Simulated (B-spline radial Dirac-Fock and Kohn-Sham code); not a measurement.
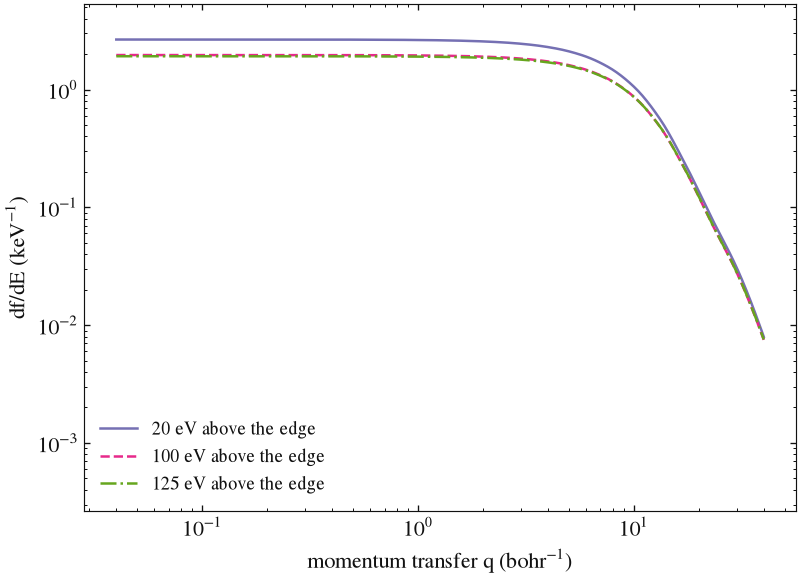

The generalised oscillator strength of one subshell against momentum transfer, at the energies in the key. Species: the francium atom, M4 (3d3/2) edge at 3136.0 eV. Computed with a radial B-spline solver: first Born approximation, a Dirac–Hartree–Slater potential with a Latter tail, continuum alone (no white lines).

**Is there a maximum at finite q at 125 eV above the edge?**

No marked one: the strength stays within 10 % of its optical limit until it falls off.

**What is the optical limit 125 eV above the edge?**

1.92 keV⁻¹.
